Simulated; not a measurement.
C$_{3}$H$_{6}$FN: molecular dynamics (part 1 of 3)

System: C$_{3}$H$_{6}$FN.
Method: RKS B3LYP-D4/6-31G.

It belongs to a series of runs on one base structure; here: dynamics from the highest image of the converged band. Figures and captions count atoms from 1; the log counts them from 0 in places.

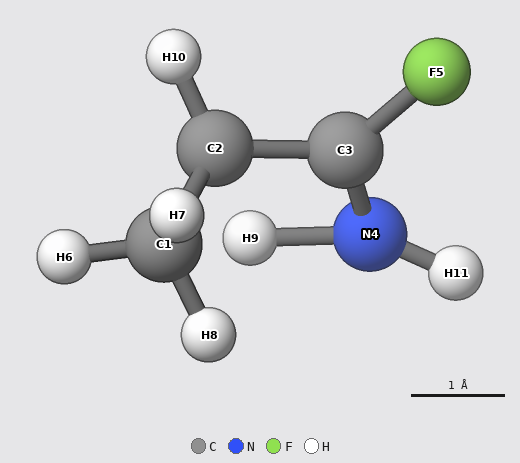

*The starting structure (ball-and-stick view, seen at a tilt; atoms are numbered from 1 in the order of the input).*

Bond lengths as drawn: C–C 1.43 to 1.54 Å, C–F 1.38 Å, C–H 1.09 to 1.10 Å, C–N 1.32 Å and H–N 1.03 to 1.29 Å.

### Input file
```yaml
crystal:
  periodic: [false, false, false]
  atoms:
    - { symbol: C, position_ang: [-0.515398, 0.635232, 1.193942] }
    - { symbol: C, position_ang: [-0.010137, 0.71055, -0.254158] }
    - { symbol: C, position_ang: [0.76111, -0.383002, -0.763303] }
    - { symbol: "N", position_ang: [-0.028495, -1.356268, -1.175696] }
    - { symbol: F, position_ang: [2.127219, -0.458598, -0.951092] }
    - { symbol: H, position_ang: [-1.379483, 1.296532, 1.319962] }
    - { symbol: H, position_ang: [0.247043, 0.946185, 1.923822] }
    - { symbol: H, position_ang: [-0.834247, -0.380409, 1.458729] }
    - { symbol: H, position_ang: [-0.900106, -0.441568, -0.912776] }
    - { symbol: H, position_ang: [0.331232, 1.707023, -0.539279] }
    - { symbol: H, position_ang: [0.266659, -2.332677, -1.279652] }
basis:
  gaussian: { orbitals: "6-31G" }
hamiltonian:
  xc: b3lyp
  dispersion: d4
md:
  timestep: 0.5
  n_steps: 200
  ensemble: nve
  temperature: 300.0
  initial_velocities: maxwell_boltzmann
  seed: 3356
```

Run on 1 thread of Arm Neoverse V2, 24 GiB of memory available, shared host.

Launched with:
```bash
dft run input.yaml --threads 1 --pin off --max-ram 2048MiB --backend cpu --events-out ev --progress --plain --runs-dir out
```

### Log
```
Engine: dft, aarch64-unknown-linux-gnu
Functional definition: B3LYP
  parameter a0 = 0.2
  parameter ax = 0.72
  parameter ac = 0.81
  exchange = (1 - a0 - ax)*slater_x + ax*b88_x + a0*exact_x
  correlation = (1 - ac)*vwn_rpa_c + ac*lyp_c
852 factors; integrals over basis functions are off by at most 1.6e-4 eV
mean field evaluation 1: about -7402.6793 eV, gradient 5.8e1 eV
mean field evaluation 2: about -7395.4528 eV, gradient 7.9e1 eV
mean field evaluation 4: about -7410.2713 eV, gradient 4.8e0 eV
mean field evaluation 8: about -7410.3122 eV, gradient 3.5e-1 eV
mean field evaluation 16: about -7410.3125 eV, gradient 4.6e-5 eV
mean field -7410.31247777 eV, -272.3239606679 hartree, gradient 4.6e-5 eV, S^2 0.000000; 0 other end points of the search recorded, 0 dependent functions left out
the calculation of the forces begins
reference -7410.31265316 eV, -272.3239671134 hartree; 20, 20 occupied and 37, 37 virtual orbitals, 852 factors
md step     0: t =     0.00 fs  T =   300.0 K  F+E_penalty+E_count = -7410.59925830 eV  E_kin = 0.349002 eV  conserved = -7410.25025630 eV  (27 SCF iters)
these checks for a lower state are left out or cut short: starts, cluster_reference, orbital_swaps, neighbouring_geometries, increment
852 factors; integrals over basis functions are off by at most 1.6e-4 eV
mean field -7410.30420771 eV, -272.3236567487 hartree, gradient 4.9e-5 eV, S^2 0.000000; 0 other end points of the search recorded, 0 dependent functions left out
the calculation of the forces begins
reference -7410.30438214 eV, -272.3236631589 hartree; 20, 20 occupied and 37, 37 virtual orbitals, 852 factors
md step     1: t =     0.50 fs  T =   293.0 K  F+E_penalty+E_count = -7410.59088376 eV  E_kin = 0.340874 eV  conserved = -7410.25000977 eV  (27 SCF iters, 3 dispersion substeps)
[... from here on the SCF iterations and repeated set-up lines of each step are left out, up to the last step ...]
md step     2: t =     1.00 fs  T =   274.9 K  F+E_penalty+E_count = -7410.56933228 eV  E_kin = 0.319771 eV  conserved = -7410.24956117 eV  (27 SCF iters, 3 dispersion substeps)
md step     3: t =     1.50 fs  T =   251.3 K  F+E_penalty+E_count = -7410.54143391 eV  E_kin = 0.292378 eV  conserved = -7410.24905616 eV  (27 SCF iters, 3 dispersion substeps)
md step     4: t =     2.00 fs  T =   229.0 K  F+E_penalty+E_count = -7410.51504067 eV  E_kin = 0.266422 eV  conserved = -7410.24861890 eV  (27 SCF iters, 3 dispersion substeps)
md step     5: t =     2.50 fs  T =   213.8 K  F+E_penalty+E_count = -7410.49701789 eV  E_kin = 0.248683 eV  conserved = -7410.24833459 eV  (27 SCF iters, 3 dispersion substeps)
md step     6: t =     3.00 fs  T =   209.4 K  F+E_penalty+E_count = -7410.49185517 eV  E_kin = 0.243618 eV  conserved = -7410.24823691 eV  (27 SCF iters, 3 dispersion substeps)
md step     7: t =     3.50 fs  T =   217.3 K  F+E_penalty+E_count = -7410.50110931 eV  E_kin = 0.252808 eV  conserved = -7410.24830119 eV  (27 SCF iters, 3 dispersion substeps)
md step     8: t =     4.00 fs  T =   236.7 K  F+E_penalty+E_count = -7410.52378964 eV  E_kin = 0.275341 eV  conserved = -7410.24844834 eV  (27 SCF iters, 3 dispersion substeps)
md step     9: t =     4.50 fs  T =   265.7 K  F+E_penalty+E_count = -7410.55764602 eV  E_kin = 0.309092 eV  conserved = -7410.24855434 eV  (27 SCF iters, 3 dispersion substeps)
md step    10: t =     5.00 fs  T =   303.2 K  F+E_penalty+E_count = -7410.60121908 eV  E_kin = 0.352748 eV  conserved = -7410.24847112 eV  (27 SCF iters, 3 dispersion substeps)
md step    11: t =     5.50 fs  T =   351.0 K  F+E_penalty+E_count = -7410.65643293 eV  E_kin = 0.408370 eV  conserved = -7410.24806310 eV  (26 SCF iters, 3 dispersion substeps)
md step    12: t =     6.00 fs  T =   415.8 K  F+E_penalty+E_count = -7410.73102507 eV  E_kin = 0.483729 eV  conserved = -7410.24729628 eV  (26 SCF iters, 3 dispersion substeps)
md step    13: t =     6.50 fs  T =   509.2 K  F+E_penalty+E_count = -7410.83870761 eV  E_kin = 0.592340 eV  conserved = -7410.24636777 eV  (26 SCF iters, 3 dispersion substeps)
md step    14: t =     7.00 fs  T =   644.4 K  F+E_penalty+E_count = -7410.99544008 eV  E_kin = 0.749701 eV  conserved = -7410.24573932 eV  (26 SCF iters, 3 dispersion substeps)
md step    15: t =     7.50 fs  T =   831.1 K  F+E_penalty+E_count = -7411.21282595 eV  E_kin = 0.966801 eV  conserved = -7410.24602528 eV  (26 SCF iters, 3 dispersion substeps)
md step    16: t =     8.00 fs  T =  1067.5 K  F+E_penalty+E_count = -7411.48964624 eV  E_kin = 1.241910 eV  conserved = -7410.24773584 eV  (26 SCF iters, 3 dispersion substeps)
md step    17: t =     8.50 fs  T =  1335.4 K  F+E_penalty+E_count = -7411.80450740 eV  E_kin = 1.553518 eV  conserved = -7410.25098983 eV  (26 SCF iters, 3 dispersion substeps)
md step    18: t =     9.00 fs  T =  1598.0 K  F+E_penalty+E_count = -7412.11424763 eV  E_kin = 1.859017 eV  conserved = -7410.25523016 eV  (26 SCF iters, 3 dispersion substeps)
md step    19: t =     9.50 fs  T =  1808.0 K  F+E_penalty+E_count = -7412.36227391 eV  E_kin = 2.103312 eV  conserved = -7410.25896162 eV  (26 SCF iters, 3 dispersion substeps)
md step    20: t =    10.00 fs  T =  1925.8 K  F+E_penalty+E_count = -7412.50022736 eV  E_kin = 2.240374 eV  conserved = -7410.25985324 eV  (25 SCF iters, 3 dispersion substeps)
md step    21: t =    10.50 fs  T =  1945.2 K  F+E_penalty+E_count = -7412.51945958 eV  E_kin = 2.262960 eV  conserved = -7410.25649929 eV  (25 SCF iters, 3 dispersion substeps)
md step    22: t =    11.00 fs  T =  1905.1 K  F+E_penalty+E_count = -7412.46753183 eV  E_kin = 2.216248 eV  conserved = -7410.25128395 eV  (25 SCF iters, 3 dispersion substeps)
md step    23: t =    11.50 fs  T =  1861.6 K  F+E_penalty+E_count = -7412.41490290 eV  E_kin = 2.165714 eV  conserved = -7410.24918883 eV  (24 SCF iters, 3 dispersion substeps)
md step    24: t =    12.00 fs  T =  1839.5 K  F+E_penalty+E_count = -7412.39124332 eV  E_kin = 2.139910 eV  conserved = -7410.25133300 eV  (25 SCF iters, 3 dispersion substeps)
md step    25: t =    12.50 fs  T =  1819.2 K  F+E_penalty+E_count = -7412.37025562 eV  E_kin = 2.116321 eV  conserved = -7410.25393449 eV  (24 SCF iters, 3 dispersion substeps)
md step    26: t =    13.00 fs  T =  1772.3 K  F+E_penalty+E_count = -7412.31610394 eV  E_kin = 2.061801 eV  conserved = -7410.25430330 eV  (25 SCF iters, 3 dispersion substeps)
md step    27: t =    13.50 fs  T =  1691.4 K  F+E_penalty+E_count = -7412.22060824 eV  E_kin = 1.967670 eV  conserved = -7410.25293791 eV  (24 SCF iters, 3 dispersion substeps)
md step    28: t =    14.00 fs  T =  1589.0 K  F+E_penalty+E_count = -7412.09985143 eV  E_kin = 1.848569 eV  conserved = -7410.25128265 eV  (25 SCF iters, 3 dispersion substeps)
md step    29: t =    14.50 fs  T =  1483.2 K  F+E_penalty+E_count = -7411.97562219 eV  E_kin = 1.725524 eV  conserved = -7410.25009851 eV  (24 SCF iters, 3 dispersion substeps)
md step    30: t =    15.00 fs  T =  1388.2 K  F+E_penalty+E_count = -7411.86439845 eV  E_kin = 1.614977 eV  conserved = -7410.24942136 eV  (26 SCF iters, 3 dispersion substeps)
md step    31: t =    15.50 fs  T =  1312.8 K  F+E_penalty+E_count = -7411.77623534 eV  E_kin = 1.527244 eV  conserved = -7410.24899183 eV  (26 SCF iters, 3 dispersion substeps)
md step    32: t =    16.00 fs  T =  1263.1 K  F+E_penalty+E_count = -7411.71800186 eV  E_kin = 1.469416 eV  conserved = -7410.24858541 eV  (26 SCF iters, 3 dispersion substeps)
md step    33: t =    16.50 fs  T =  1244.7 K  F+E_penalty+E_count = -7411.69615337 eV  E_kin = 1.448005 eV  conserved = -7410.24814793 eV  (26 SCF iters, 3 dispersion substeps)
md step    34: t =    17.00 fs  T =  1263.1 K  F+E_penalty+E_count = -7411.71722821 eV  E_kin = 1.469435 eV  conserved = -7410.24779312 eV  (26 SCF iters, 3 dispersion substeps)
md step    35: t =    17.50 fs  T =  1322.7 K  F+E_penalty+E_count = -7411.78639698 eV  E_kin = 1.538695 eV  conserved = -7410.24770232 eV  (25 SCF iters, 3 dispersion substeps)
md step    36: t =    18.00 fs  T =  1424.5 K  F+E_penalty+E_count = -7411.90517125 eV  E_kin = 1.657185 eV  conserved = -7410.24798604 eV  (26 SCF iters, 3 dispersion substeps)
md step    37: t =    18.50 fs  T =  1565.4 K  F+E_penalty+E_count = -7412.06978686 eV  E_kin = 1.821149 eV  conserved = -7410.24863765 eV  (26 SCF iters, 3 dispersion substeps)
md step    38: t =    19.00 fs  T =  1737.5 K  F+E_penalty+E_count = -7412.27091759 eV  E_kin = 2.021288 eV  conserved = -7410.24962948 eV  (25 SCF iters, 3 dispersion substeps)
md step    39: t =    19.50 fs  T =  1927.8 K  F+E_penalty+E_count = -7412.49366892 eV  E_kin = 2.242634 eV  conserved = -7410.25103496 eV  (25 SCF iters, 3 dispersion substeps)
md step    40: t =    20.00 fs  T =  2117.7 K  F+E_penalty+E_count = -7412.71670663 eV  E_kin = 2.463647 eV  conserved = -7410.25305991 eV  (26 SCF iters, 3 dispersion substeps)
md step    41: t =    20.50 fs  T =  2281.5 K  F+E_penalty+E_count = -7412.91008609 eV  E_kin = 2.654189 eV  conserved = -7410.25589694 eV  (26 SCF iters, 3 dispersion substeps)
md step    42: t =    21.00 fs  T =  2384.9 K  F+E_penalty+E_count = -7413.03373803 eV  E_kin = 2.774466 eV  conserved = -7410.25927241 eV  (26 SCF iters, 3 dispersion substeps)
md step    43: t =    21.50 fs  T =  2391.1 K  F+E_penalty+E_count = -7413.04338795 eV  E_kin = 2.781703 eV  conserved = -7410.26168493 eV  (25 SCF iters, 3 dispersion substeps)
md step    44: t =    22.00 fs  T =  2281.4 K  F+E_penalty+E_count = -7412.91419224 eV  E_kin = 2.654044 eV  conserved = -7410.26014778 eV  (26 SCF iters, 3 dispersion substeps)
md step    45: t =    22.50 fs  T =  2088.0 K  F+E_penalty+E_count = -7412.68190056 eV  E_kin = 2.429038 eV  conserved = -7410.25286293 eV  (25 SCF iters, 3 dispersion substeps)
md step    46: t =    23.00 fs  T =  1904.3 K  F+E_penalty+E_count = -7412.46002332 eV  E_kin = 2.215392 eV  conserved = -7410.24463181 eV  (25 SCF iters, 3 dispersion substeps)
md step    47: t =    23.50 fs  T =  1824.2 K  F+E_penalty+E_count = -7412.36652592 eV  E_kin = 2.122168 eV  conserved = -7410.24435798 eV  (26 SCF iters, 3 dispersion substeps)
md step    48: t =    24.00 fs  T =  1851.1 K  F+E_penalty+E_count = -7412.40538373 eV  E_kin = 2.153404 eV  conserved = -7410.25198001 eV  (26 SCF iters, 3 dispersion substeps)
md step    49: t =    24.50 fs  T =  1898.4 K  F+E_penalty+E_count = -7412.46712599 eV  E_kin = 2.208443 eV  conserved = -7410.25868331 eV  (25 SCF iters, 3 dispersion substeps)
md step    50: t =    25.00 fs  T =  1879.6 K  F+E_penalty+E_count = -7412.44646301 eV  E_kin = 2.186666 eV  conserved = -7410.25979658 eV  (25 SCF iters, 3 dispersion substeps)
md step    51: t =    25.50 fs  T =  1768.7 K  F+E_penalty+E_count = -7412.31455331 eV  E_kin = 2.057561 eV  conserved = -7410.25699199 eV  (26 SCF iters, 3 dispersion substeps)
md step    52: t =    26.00 fs  T =  1590.5 K  F+E_penalty+E_count = -7412.10347446 eV  E_kin = 1.850348 eV  conserved = -7410.25312670 eV  (26 SCF iters, 3 dispersion substeps)
md step    53: t =    26.50 fs  T =  1389.5 K  F+E_penalty+E_count = -7411.86633149 eV  E_kin = 1.616507 eV  conserved = -7410.24982443 eV  (26 SCF iters, 3 dispersion substeps)
md step    54: t =    27.00 fs  T =  1206.5 K  F+E_penalty+E_count = -7411.65129665 eV  E_kin = 1.403616 eV  conserved = -7410.24768093 eV  (27 SCF iters, 3 dispersion substeps)
md step    55: t =    27.50 fs  T =  1069.3 K  F+E_penalty+E_count = -7411.49068882 eV  E_kin = 1.243935 eV  conserved = -7410.24675430 eV  (27 SCF iters, 3 dispersion substeps)
md step    56: t =    28.00 fs  T =   990.3 K  F+E_penalty+E_count = -7411.39882600 eV  E_kin = 1.152045 eV  conserved = -7410.24678053 eV  (27 SCF iters, 3 dispersion substeps)
md step    57: t =    28.50 fs  T =   969.6 K  F+E_penalty+E_count = -7411.37533020 eV  E_kin = 1.128003 eV  conserved = -7410.24732712 eV  (26 SCF iters, 3 dispersion substeps)
md step    58: t =    29.00 fs  T =  1000.2 K  F+E_penalty+E_count = -7411.41152032 eV  E_kin = 1.163517 eV  conserved = -7410.24800333 eV  (27 SCF iters, 3 dispersion substeps)
md step    59: t =    29.50 fs  T =  1072.7 K  F+E_penalty+E_count = -7411.49656756 eV  E_kin = 1.247946 eV  conserved = -7410.24862147 eV  (27 SCF iters, 3 dispersion substeps)
md step    60: t =    30.00 fs  T =  1178.8 K  F+E_penalty+E_count = -7411.62055273 eV  E_kin = 1.371328 eV  conserved = -7410.24922462 eV  (26 SCF iters, 3 dispersion substeps)
md step    61: t =    30.50 fs  T =  1309.9 K  F+E_penalty+E_count = -7411.77382512 eV  E_kin = 1.523810 eV  conserved = -7410.25001480 eV  (26 SCF iters, 3 dispersion substeps)
md step    62: t =    31.00 fs  T =  1455.1 K  F+E_penalty+E_count = -7411.94398007 eV  E_kin = 1.692724 eV  conserved = -7410.25125560 eV  (26 SCF iters, 3 dispersion substeps)
md step    63: t =    31.50 fs  T =  1598.0 K  F+E_penalty+E_count = -7412.11222269 eV  E_kin = 1.859066 eV  conserved = -7410.25315627 eV  (26 SCF iters, 3 dispersion substeps)
md step    64: t =    32.00 fs  T =  1715.1 K  F+E_penalty+E_count = -7412.25092531 eV  E_kin = 1.995273 eV  conserved = -7410.25565193 eV  (26 SCF iters, 3 dispersion substeps)
md step    65: t =    32.50 fs  T =  1777.4 K  F+E_penalty+E_count = -7412.32568801 eV  E_kin = 2.067694 eV  conserved = -7410.25799372 eV  (26 SCF iters, 3 dispersion substeps)
md step    66: t =    33.00 fs  T =  1761.5 K  F+E_penalty+E_count = -7412.30759326 eV  E_kin = 2.049180 eV  conserved = -7410.25841299 eV  (25 SCF iters, 3 dispersion substeps)
md step    67: t =    33.50 fs  T =  1670.9 K  F+E_penalty+E_count = -7412.19880654 eV  E_kin = 1.943814 eV  conserved = -7410.25499273 eV  (26 SCF iters, 3 dispersion substeps)
md step    68: t =    34.00 fs  T =  1553.8 K  F+E_penalty+E_count = -7412.05633204 eV  E_kin = 1.807612 eV  conserved = -7410.24872050 eV  (27 SCF iters, 3 dispersion substeps)
md step    69: t =    34.50 fs  T =  1485.1 K  F+E_penalty+E_count = -7411.97267201 eV  E_kin = 1.727644 eV  conserved = -7410.24502804 eV  (25 SCF iters, 3 dispersion substeps)
md step    70: t =    35.00 fs  T =  1506.5 K  F+E_penalty+E_count = -7412.00035175 eV  E_kin = 1.752600 eV  conserved = -7410.24775198 eV  (25 SCF iters, 3 dispersion substeps)
md step    71: t =    35.50 fs  T =  1588.8 K  F+E_penalty+E_count = -7412.10171753 eV  E_kin = 1.848343 eV  conserved = -7410.25337482 eV  (26 SCF iters, 3 dispersion substeps)
md step    72: t =    36.00 fs  T =  1666.0 K  F+E_penalty+E_count = -7412.19465611 eV  E_kin = 1.938141 eV  conserved = -7410.25651557 eV  (26 SCF iters, 3 dispersion substeps)
md step    73: t =    36.50 fs  T =  1694.0 K  F+E_penalty+E_count = -7412.22682506 eV  E_kin = 1.970666 eV  conserved = -7410.25615923 eV  (25 SCF iters, 3 dispersion substeps)
md step    74: t =    37.00 fs  T =  1668.5 K  F+E_penalty+E_count = -7412.19519335 eV  E_kin = 1.941007 eV  conserved = -7410.25418627 eV  (25 SCF iters, 3 dispersion substeps)
md step    75: t =    37.50 fs  T =  1608.2 K  F+E_penalty+E_count = -7412.12305194 eV  E_kin = 1.870836 eV  conserved = -7410.25221641 eV  (26 SCF iters, 3 dispersion substeps)
md step    76: t =    38.00 fs  T =  1535.2 K  F+E_penalty+E_count = -7412.03675495 eV  E_kin = 1.785966 eV  conserved = -7410.25078858 eV  (25 SCF iters, 3 dispersion substeps)
md step    77: t =    38.50 fs  T =  1467.1 K  F+E_penalty+E_count = -7411.95655231 eV  E_kin = 1.706685 eV  conserved = -7410.24986686 eV  (25 SCF iters, 3 dispersion substeps)
md step    78: t =    39.00 fs  T =  1415.5 K  F+E_penalty+E_count = -7411.89603108 eV  E_kin = 1.646706 eV  conserved = -7410.24932501 eV  (25 SCF iters, 3 dispersion substeps)
md step    79: t =    39.50 fs  T =  1387.6 K  F+E_penalty+E_count = -7411.86331029 eV  E_kin = 1.614224 eV  conserved = -7410.24908613 eV  (25 SCF iters, 3 dispersion substeps)
md step    80: t =    40.00 fs  T =  1386.3 K  F+E_penalty+E_count = -7411.86177352 eV  E_kin = 1.612694 eV  conserved = -7410.24907944 eV  (25 SCF iters, 3 dispersion substeps)
md step    81: t =    40.50 fs  T =  1411.4 K  F+E_penalty+E_count = -7411.89114487 eV  E_kin = 1.641930 eV  conserved = -7410.24921494 eV  (26 SCF iters, 3 dispersion substeps)
md step    82: t =    41.00 fs  T =  1461.1 K  F+E_penalty+E_count = -7411.94917645 eV  E_kin = 1.699754 eV  conserved = -7410.24942272 eV  (25 SCF iters, 3 dispersion substeps)
md step    83: t =    41.50 fs  T =  1532.9 K  F+E_penalty+E_count = -7412.03292194 eV  E_kin = 1.783226 eV  conserved = -7410.24969567 eV  (25 SCF iters, 3 dispersion substeps)
md step    84: t =    42.00 fs  T =  1623.5 K  F+E_penalty+E_count = -7412.13875601 eV  E_kin = 1.888636 eV  conserved = -7410.25011969 eV  (24 SCF iters, 3 dispersion substeps)
md step    85: t =    42.50 fs  T =  1727.6 K  F+E_penalty+E_count = -7412.26070198 eV  E_kin = 2.009835 eV  conserved = -7410.25086699 eV  (24 SCF iters, 3 dispersion substeps)
```

Run time: the B3LYP-D4/6-31G dynamics run behind this (11 atoms in its input) took 6.9 min (wall time) on one thread of Arm Neoverse V2. The machine was shared, so the time is rough. The program was a development build.
